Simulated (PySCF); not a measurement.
## C3H5F3O: geometry relaxation

- system: C3H5F3O, SMILES COCC(F)(F)F
- method: PBE0-D3(BJ)/def2-SVP geometry optimisation from a GFN2-xTB Hessian, gas phase (PySCF 2.14.0)

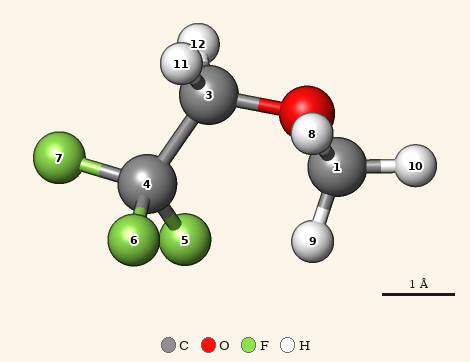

Fig. 1: The structure as given in the input (ball-and-stick view, seen at a tilt; atoms are numbered from 1 in the order of the input).

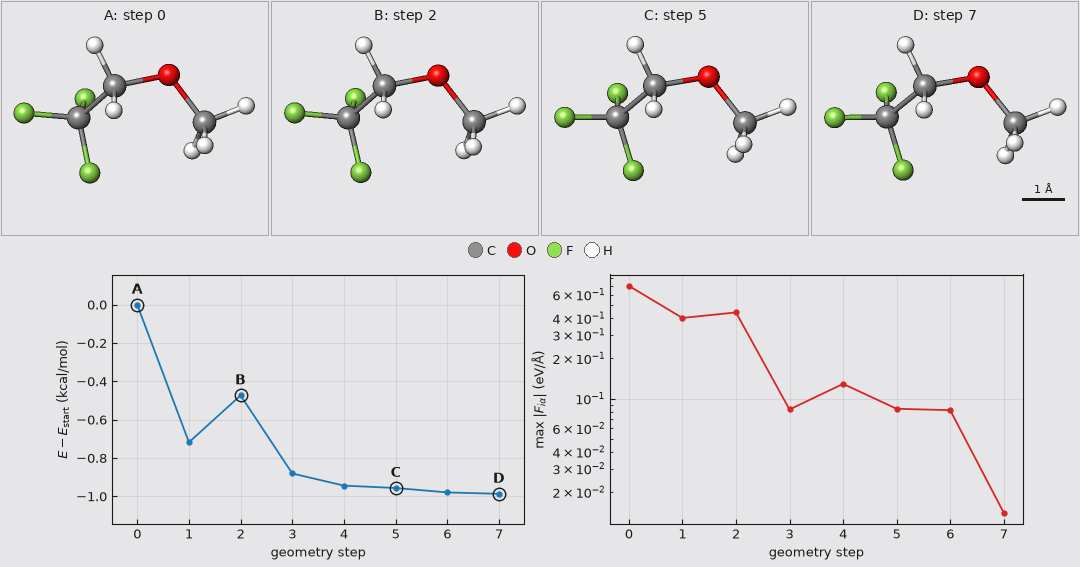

Fig. 2: Frames of the relaxation (ball-and-stick view, seen at a tilt) above the curves, on which the letters mark them (steps are counted from 0).

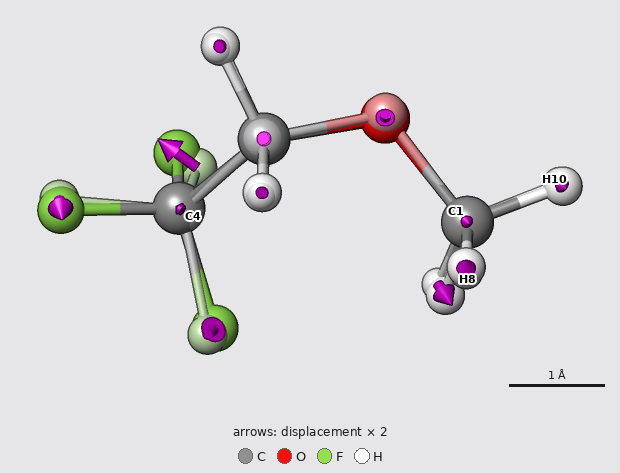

Fig. 3: Start (faint) and end (solid) with the displacements as pink arrows, magnified 2 times (ball-and-stick view, seen at a tilt). The two geometries are laid on each other by the best rigid fit. The atom that moves furthest after the best rigid fit is F5 (0.27 Å). By element the largest moves are F 0.27 Å, H 0.17 Å, O 0.11 Å, C 0.07 Å. Among the contacts that change: C3–C4 1.537 → 1.519 Å, C1–O2 1.416 → 1.403 Å, C1–H8 1.095 → 1.107 Å, C1–H10 1.087 → 1.098 Å. After 7 geometry steps the energy has fallen by 0.99 kcal/mol. The largest force component goes from 0.7 to 0.014 eV/Å. (Atoms are counted from 1 in the order of the input.)

These pictures come from the run below.

## Input
```
{"job": {"kind": "geom", "xc": "PBE0", "basis": "def2-SVP", "d3": "d3bj", "grid": 1, "maxiter": 40}, "charge": 0, "multiplicity": 1}
C      1.611166    -0.454207     0.151975
O      0.889894     0.412484    -0.703708
C     -0.314198     0.881762    -0.191222
C     -1.412131    -0.189935    -0.102526
F     -1.460426    -0.973080    -1.181164
F     -1.267392    -0.999738     0.959594
F     -2.619697     0.382832     0.026646
H      1.752864    -0.001000     1.138750
H      1.115364    -1.421790     0.267091
H      2.577296    -0.600535    -0.325076
H     -0.202498     1.311632     0.816706
H     -0.669043     1.650889    -0.883094
```

The first line tells a small driver script what to run in PySCF; the rest is the geometry in Å.

Launched with:
```bash
OMP_NUM_THREADS=1 python <driver script> task.json out
```

## The program's output
```
step      E/eV     max force
  0    -13366.44048   0.8322
  1    -13366.47159   0.4555
  2    -13366.46099   0.4670
  3    -13366.47865   0.0920
  4    -13366.48139   0.1754
  5    -13366.48193   0.0846
  6    -13366.48293   0.0897
  7    -13366.48325   0.0170
```

## Trajectory as extended XYZ (Å, eV, eV/Å), 8 frames, from step=0 to step=7
```
12
Properties=species:S:1:pos:R:3:forces:R:3 step=0 energy=-13366.44048
C     1.6112   -0.4542    0.1520   -0.3920   0.4850  -0.5510
O     0.8899    0.4125   -0.7037   -0.1630  -0.1670   0.3530
C    -0.3142    0.8818   -0.1912    0.1030  -0.6990  -0.2540
C    -1.4121   -0.1899   -0.1025   -0.4490  -0.1410  -0.0050
F    -1.4604   -0.9731   -1.1812    0.2310   0.2380   0.0520
F    -1.2674   -0.9997    0.9596    0.2410   0.1560  -0.0670
F    -2.6197    0.3828    0.0266    0.2940   0.1450  -0.0140
H     1.7529   -0.0010    1.1388    0.0800   0.0960   0.3440
H     1.1154   -1.4218    0.2671   -0.1080  -0.2960   0.0780
H     2.5773   -0.6005   -0.3251    0.3700  -0.1110  -0.0580
H    -0.2025    1.3116    0.8167   -0.0540   0.1380   0.1660
H    -0.6690    1.6509   -0.8831   -0.1530   0.1570  -0.0450
12
Properties=species:S:1:pos:R:3:forces:R:3 step=1 energy=-13366.47159
C     1.6189   -0.4481    0.1715   -0.0950   0.0910  -0.1770
O     0.8813    0.3628   -0.7122   -0.0840  -0.0920   0.1660
C    -0.3164    0.8538   -0.2205   -0.0690  -0.2140  -0.0400
C    -1.4297   -0.1878   -0.1106   -0.1420  -0.0200  -0.0540
F    -1.5680   -0.8880   -1.2418    0.0220   0.2070   0.3770
F    -1.2074   -1.0644    0.8864   -0.0620   0.1740  -0.2680
F    -2.5997    0.4238    0.1509    0.4020  -0.1940  -0.0910
H     1.7265    0.0281    1.1618    0.0090   0.0240   0.0650
H     1.1652   -1.4432    0.3071   -0.0100  -0.0220   0.0260
H     2.6134   -0.5739   -0.2716    0.0790  -0.0100  -0.0100
H    -0.2122    1.3188    0.7796   -0.0100   0.0190   0.0030
H    -0.6707    1.6175   -0.9267   -0.0390   0.0370   0.0020
12
Properties=species:S:1:pos:R:3:forces:R:3 step=2 energy=-13366.46099
C     1.6010   -0.4554    0.1377    0.2060  -0.1950   0.2540
O     0.8682    0.3837   -0.7051    0.0270   0.0650  -0.1110
C    -0.3229    0.8623   -0.2016   -0.0430   0.3200   0.0840
C    -1.4178   -0.1832   -0.0964    0.4420   0.1490   0.0230
F    -1.4492   -0.9494   -1.1739   -0.1340  -0.2450  -0.3210
F    -1.2375   -0.9810    0.9603   -0.0510  -0.1700   0.2000
F    -2.5958    0.4115    0.0411   -0.3920   0.1100   0.0860
H     1.7098   -0.0246    1.1570   -0.0230  -0.0380  -0.1460
H     1.1489   -1.4621    0.2407    0.0470   0.1290  -0.0240
H     2.6076   -0.5696   -0.2992   -0.1600   0.0310   0.0330
H    -0.2171    1.3273    0.8035    0.0150  -0.0680  -0.0910
H    -0.6941    1.6398   -0.8902    0.0670  -0.0890   0.0140
12
Properties=species:S:1:pos:R:3:forces:R:3 step=3 energy=-13366.47865
C     1.6259   -0.4426    0.1676   -0.0830  -0.0020  -0.0160
O     0.8686    0.3524   -0.7088    0.0030  -0.0470   0.0680
C    -0.3220    0.8451   -0.2077   -0.0070  -0.0320  -0.0360
C    -1.4361   -0.1873   -0.1186   -0.0430  -0.0310  -0.0270
F    -1.5515   -0.8900   -1.2435   -0.0010   0.0620   0.0680
F    -1.2402   -1.0596    0.8814    0.0090   0.0200  -0.0450
F    -2.6022    0.4271    0.1119    0.0790  -0.0270   0.0100
H     1.7760    0.0568    1.1439   -0.0100   0.0100  -0.0090
H     1.1666   -1.4305    0.3506    0.0160   0.0460  -0.0080
H     2.6047   -0.5932   -0.3042    0.0450  -0.0070  -0.0090
H    -0.2139    1.2952    0.7989   -0.0040   0.0060   0.0060
H    -0.6748    1.6260   -0.8975   -0.0030   0.0030  -0.0010
12
Properties=species:S:1:pos:R:3:forces:R:3 step=4 energy=-13366.48139
C     1.6309   -0.4400    0.1789    0.0060  -0.0300   0.0640
O     0.8633    0.3246   -0.7130    0.0310  -0.0170  -0.0030
C    -0.3228    0.8326   -0.2191    0.0460   0.0670  -0.0050
C    -1.4424   -0.1851   -0.1252   -0.1240  -0.1240   0.0030
F    -1.6082   -0.8494   -1.2680   -0.0020   0.0760   0.1290
F    -1.2222   -1.0938    0.8391   -0.0330   0.0790  -0.0940
F    -2.5900    0.4405    0.1663    0.0880  -0.0850  -0.0120
H     1.7690    0.0814    1.1477   -0.0180  -0.0210  -0.0600
H     1.1889   -1.4330    0.3802    0.0200   0.0690  -0.0130
H     2.6177   -0.5831   -0.2837   -0.0310   0.0110   0.0020
H    -0.2132    1.2913    0.7841    0.0030  -0.0140  -0.0080
H    -0.6698    1.6133   -0.9132    0.0140  -0.0100  -0.0040
12
Properties=species:S:1:pos:R:3:forces:R:3 step=5 energy=-13366.48193
C     1.6273   -0.4423    0.1812    0.0840   0.0060   0.0080
O     0.8656    0.3200   -0.7153   -0.0060   0.0310  -0.0600
C    -0.3203    0.8338   -0.2271   -0.0020   0.0260   0.0330
C    -1.4416   -0.1845   -0.1225   -0.0040   0.0080   0.0230
F    -1.6218   -0.8407   -1.2644   -0.0240  -0.0080   0.0200
F    -1.2062   -1.0948    0.8336   -0.0200  -0.0020  -0.0280
F    -2.5841    0.4372    0.1892    0.0210  -0.0270  -0.0120
H     1.7407    0.0718    1.1547    0.0030  -0.0030   0.0010
H     1.1934   -1.4385    0.3634   -0.0110  -0.0380   0.0230
H     2.6245   -0.5702   -0.2654   -0.0560   0.0160   0.0120
H    -0.2108    1.2982    0.7736    0.0090  -0.0050  -0.0130
H    -0.6655    1.6094   -0.9271    0.0060  -0.0030  -0.0090
12
Properties=species:S:1:pos:R:3:forces:R:3 step=6 energy=-13366.48293
C     1.6375   -0.4350    0.1902   -0.0430  -0.0040  -0.0070
O     0.8597    0.2994   -0.7204    0.0240  -0.0210   0.0460
C    -0.3200    0.8232   -0.2264   -0.0660  -0.0460  -0.0110
C    -1.4544   -0.1864   -0.1322    0.0820   0.0310  -0.0190
F    -1.6553   -0.8149   -1.2874   -0.0070   0.0110   0.0520
F    -1.2175   -1.1212    0.7997   -0.0300   0.0210  -0.0280
F    -2.5861    0.4410    0.2043    0.0130  -0.0270   0.0030
H     1.7727    0.1135    1.1432   -0.0050  -0.0070  -0.0400
H     1.2034   -1.4243    0.4186    0.0170   0.0400  -0.0060
H     2.6217   -0.5803   -0.2743    0.0170  -0.0070   0.0040
H    -0.2032    1.2752    0.7780    0.0010   0.0100   0.0080
H    -0.6572    1.6091   -0.9191   -0.0030   0.0000  -0.0030
12
Properties=species:S:1:pos:R:3:forces:R:3 step=7 energy=-13366.48325
C     1.6360   -0.4354    0.1889   -0.0120  -0.0090   0.0080
O     0.8614    0.3041   -0.7180   -0.0070  -0.0020   0.0010
C    -0.3208    0.8244   -0.2256    0.0050   0.0000  -0.0030
C    -1.4509   -0.1863   -0.1316   -0.0040  -0.0080  -0.0030
F    -1.6501   -0.8176   -1.2846    0.0030   0.0000   0.0000
F    -1.2174   -1.1196    0.8017    0.0070   0.0020   0.0050
F    -2.5846    0.4387    0.2019   -0.0050   0.0060   0.0060
H     1.7733    0.1098    1.1425    0.0010   0.0040  -0.0110
H     1.1990   -1.4231    0.4152    0.0060   0.0140  -0.0030
H     2.6201   -0.5834   -0.2751    0.0120  -0.0040   0.0000
H    -0.2058    1.2788    0.7784   -0.0020   0.0020  -0.0030
H    -0.6588    1.6089   -0.9197   -0.0030  -0.0050   0.0010
```

## Key numbers

- outcome: converged
- total energy: −491.209203 hartree
- hardware: 1 CPU thread, shared host
- wall time: 41 s
- peak memory: 0.49 GiB

Hardware used: one thread of Arm Neoverse V2. The machine was shared with other jobs.
